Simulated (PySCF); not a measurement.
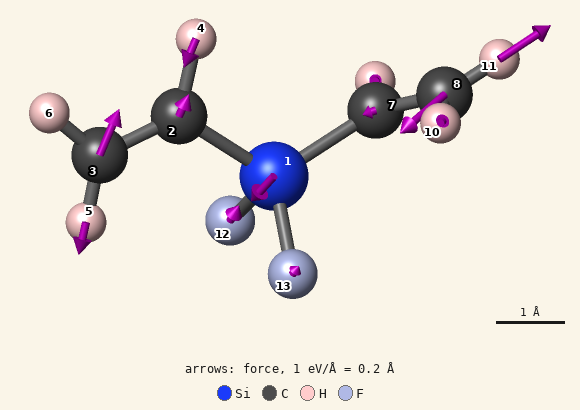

Starting geometry of C$_{4}$H$_{6}$F$_{2}$Si with the computed forces as purple arrows. A ball-and-stick model, seen from a free direction.

The start comes from GFN2-xTB. Its atoms were then displaced at random by about 0.03 Å.

Level of theory: PySCF, PBE0-D3(BJ)/def2-SVP geometry optimisation, gas phase. 

> Is this structure relaxed? If not, where do the atoms go?

It isn't relaxed: the largest force vector, on a C atom, is 5.32 eV/Å. The final displacements have little in common with the starting forces (cosine between the two patterns 0.07). Over 16 geometry steps the energy falls by 81.5 kJ/mol. The atom that moves furthest after the best rigid fit is an H atom (1.56 Å). Largest moves by element: H 1.56 Å, C 0.55 Å, F 0.40 Å, Si 0.25 Å. Near-neighbour distances that change, for instance: C–H 0.995 → 1.096 Å, C–H 1.183 → 1.098 Å, F–Si 1.689 → 1.620 Å, C–H 1.034 → 1.095 Å. Bond angles that change, for instance: F–Si–F 94.8° → 106.4°, C–Si–F 116.1° → 108.0°, Si–C–H 112.3° → 119.3°. Among other motions, groups turn about C–Si by about 55°, C–Si by about 40°.

Cost: the PBE0-D3(BJ)/def2-SVP geometry optimisation behind this (13 atoms in its input) took 2.1 min of wall time on one thread of Arm Neoverse V1, with a peak memory of 0.52 GiB. The host was shared, so the time is rough.
